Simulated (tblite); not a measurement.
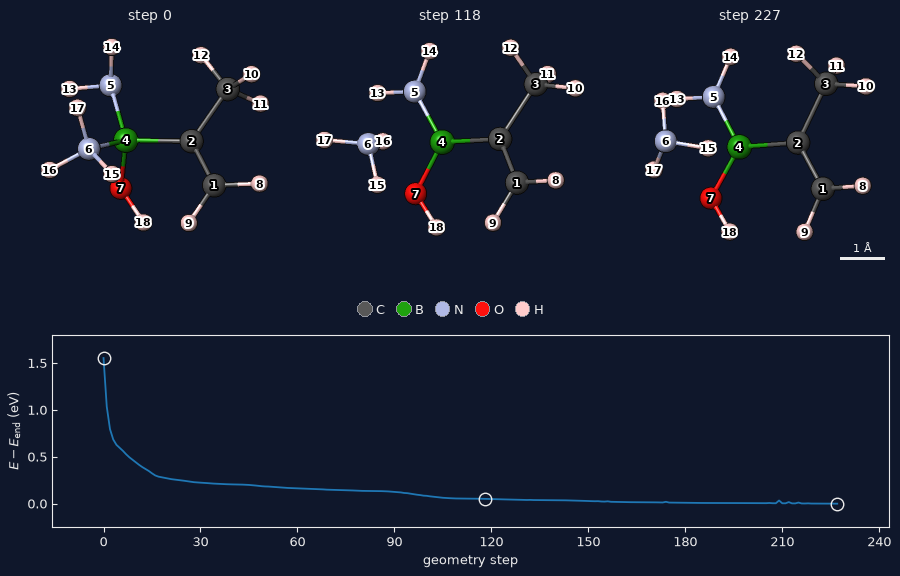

Frames of a relaxation of C₃H₁₁BN₂O, marked on the history of the run. A ball-and-stick model, seen at a tilt.

Level of theory: GFN2-xTB geometry optimisation, gas phase in tblite. 

Describe the path.

H16 moves most after the best rigid fit: 1.75 Å. By element the largest moves are H 1.75 Å, N 0.98 Å, B 0.70 Å, C 0.41 Å, O 0.36 Å. Among the contacts that change: B4–N6 1.505 → 3.135 Å, B4–N5 1.534 → 1.399 Å, B4–O7 1.482 → 1.366 Å, N5–H14 1.057 → 1.003 Å. Bonds break: B4–N6 (1.50 → 3.14 Å). Bond angles that change, for instance: C2–B4–O7 105.0° → 123.1°, N5–B4–O7 104.4° → 116.4°, B4–N5–H14 113.0° → 124.5°. Groups turn about C2–C3 by about 50°. After 227 geometry steps the energy has fallen by 1.554 eV. The run took 4.5 s on 1 thread of Intel(R) Xeon(R) Processor @ 2.50GHz, with other jobs on the host. From step 0 to 118: H17 moves most (1.57 Å), energy −1.503 eV. From step 118 to 227: H17 moves most (1.29 Å), energy −0.051 eV.
